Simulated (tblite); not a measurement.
Frequency calculation, with input and output: CuN$_{2}$H$_{4}$ (charge −1)

- system: CuN$_{2}$H$_{4}$, charge −1, SMILES [NH2][Cu-][NH2]
- method: GFN2-xTB, R-SCC (tblite 0.8.0)

The geometry was optimised with GFN2-xTB.

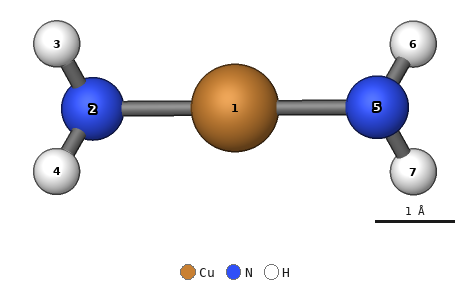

*The structure (ball-and-stick view, seen at a tilt; atoms are numbered from 1 in the order of the input). Sticks mark near contacts.*

Bond lengths as drawn: Cu–N 1.84 Å and H–N 1.02 Å.

The input (xtb_job.py):
```python
"""GFN2-xTB harmonic vibrations"""
import json
import numpy as np
from tblite.interface import Calculator
from tblite.interface import symbols_to_numbers
from ase.data import atomic_masses

symbols = list(map(str, np.loadtxt("geom.xyz", skiprows=2, usecols=0, dtype=str, ndmin=1)))
numbers = np.array(symbols_to_numbers(symbols))
positions = np.loadtxt("geom.xyz", skiprows=2, usecols=(1, 2, 3), ndmin=2) / 0.529177210903

calc = Calculator("GFN2-xTB", numbers, positions, charge=-1, uhf=0)
calc.set("verbosity", 0)
calc.set("accuracy", 0.01)
res = calc.singlepoint()
h = 0.005  # bohr
n = positions.size
H, D = np.zeros((n, n)), np.zeros((n, 3))
for a in range(n):
    g, d = [], []
    for sign in (1, -1):
        x = positions.ravel().copy()
        x[a] += sign * h
        calc.update(x.reshape(-1, 3))
        y = calc.singlepoint()
        g.append(y.get('gradient').ravel())
        d.append(y.get('dipole'))
    H[a], D[a] = (g[0] - g[1]) / (2 * h), (d[0] - d[1]) / (2 * h)
mass = np.repeat(atomic_masses[numbers], 3)
H = (H + H.T) / 2 / np.sqrt(np.outer(mass, mass))
# project out translations and rotations
com = positions - atomic_masses[numbers] @ positions / atomic_masses[numbers].sum()
T = [np.tile(v, len(numbers)) for v in np.eye(3)] + [np.cross(com, v).ravel() for v in np.eye(3)]
U, sv, _ = np.linalg.svd((np.array(T) * np.sqrt(mass)).T)
Q = U[:, (sv > 1e-3 * sv.max()).sum():]
w, V = np.linalg.eigh(Q.T @ H @ Q)
freq = np.sign(w) * np.sqrt(np.abs(w)) * 5140.487
inten = (((Q @ V).T / np.sqrt(mass)) @ D) ** 2
inten = inten.sum(axis=1) * 974.88
print(f"E = {res.get('energy'):.8f} Eh, max gradient {np.abs(res.get('gradient')).max():.2e} Eh/bohr")
print("mode   frequency/cm^-1   IR/(km/mol)")
for i, (v, s) in enumerate(zip(freq, inten), 1):
    print(f"{i:4d} {v:14.2f} {s:14.3f}")
zpe = freq[freq > 0].sum() / 2 / 219474.63
print(f"imaginary modes: {(freq < -10).sum()}, zero-point energy {zpe:.6f} Eh = {zpe * 27.211386:.4f} eV")
out = {k: np.asarray(res.get(k)).tolist() for k in ("energy", "gradient", "charges", "dipole", "orbital-energies", "orbital-occupations")}
out.update(symbols=symbols, positions=(positions * 0.529177210903).tolist(), frequencies=freq.tolist(), intensities=inten.tolist(), zpe=zpe)
json.dump(out, open("results.json", "w"))
```

File geom.xyz:
```
7
[Cu(NH2)2]-
Cu    -0.000693    -0.001257    -0.000026
N     -0.232291     0.208046     1.812222
H      0.629450     0.536497     2.254931
H     -0.428336    -0.689860     2.261459
N      0.229832    -0.211021    -1.812345
H      0.438048     0.684810    -2.260211
H     -0.636009    -0.527205    -2.256031
```

Run on 1 thread of Intel Xeon @ 2.70GHz, 189 GiB of memory available, shared host.

Launched with:
```bash
python xtb_job.py
```

The program's output:
```
E = -11.93342438 Eh, max gradient 3.05e-05 Eh/bohr
mode   frequency/cm^-1   IR/(km/mol)
   1          41.52         64.285
   2         152.07          2.369
   3         156.77          9.561
   4         352.97          0.000
   5         553.81        309.836
   6         587.99          0.010
   7         619.69        294.902
   8         648.95          0.118
   9         713.34        141.407
  10        1636.37         14.101
  11        1636.93          0.063
  12        3273.32          0.207
  13        3273.48          0.199
  14        3276.18        235.074
  15        3279.02        185.008
imaginary modes: 0, zero-point energy 0.046024 Eh = 1.2524 eV
```

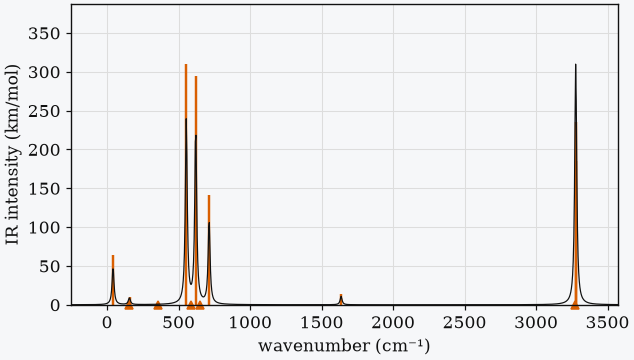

*Harmonic infrared spectrum, unscaled: sticks (degenerate modes added up, dark ones marked on the axis) with a Lorentzian envelope of 16 cm⁻¹ full width, scaled to the tallest stick.*

15 modes from 42 to 3279 cm⁻¹, none imaginary. The strongest line is at 554 cm⁻¹ (310 km/mol). All modes, in cm⁻¹ (km/mol): 42 (64), 152 (2.4), 157 (9.6), 353 (0.0), 554 (310), 588 (0.0), 620 (295), 649 (0.1), 713 (141), 1636 (14.1), 1637 (0.1), 3273 (0.2), 3273 (0.2), 3276 (235), 3279 (185).

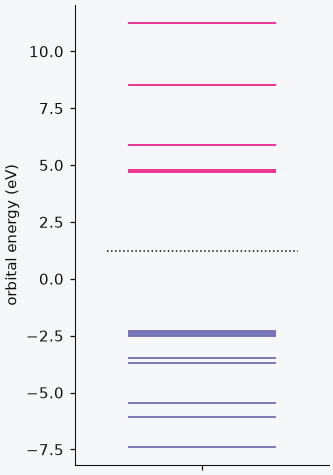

*Orbital energies near the frontier; the dotted line parts filled from empty levels, and levels within 0.02 eV of each other stand side by side.*

Highest filled −2.29 eV, lowest empty 4.71 eV, 7.00 eV apart.

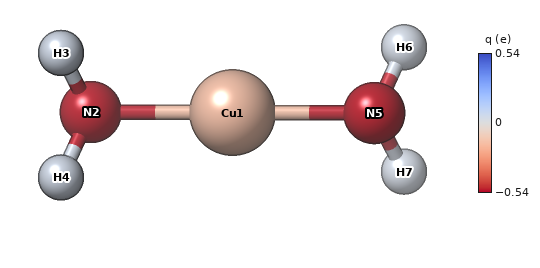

*Mulliken charges, as the colour of each atom (ball-and-stick view, seen on its broad side; atoms are numbered from 1 in the order of the input).*

By element: Cu −0.15, N −0.51 and H +0.04 e.

Results in brief:

- outcome: converged
- total energy: −11.933424 hartree
- basis functions: 21
- largest force: 0.002 eV/Å
- HOMO: −2.29 eV
- LUMO: 4.71 eV
- zero-point energy: 0.046024 hartree
- wavenumbers, lowest and highest: 42 and 3279 cm⁻¹
- peak memory: 0.068 GiB

Timing: the tblite run behind this (7 atoms in its input) took 0.43 s of wall time on one thread of Intel Xeon at 2.7 GHz. The machine was shared, so the time is rough.
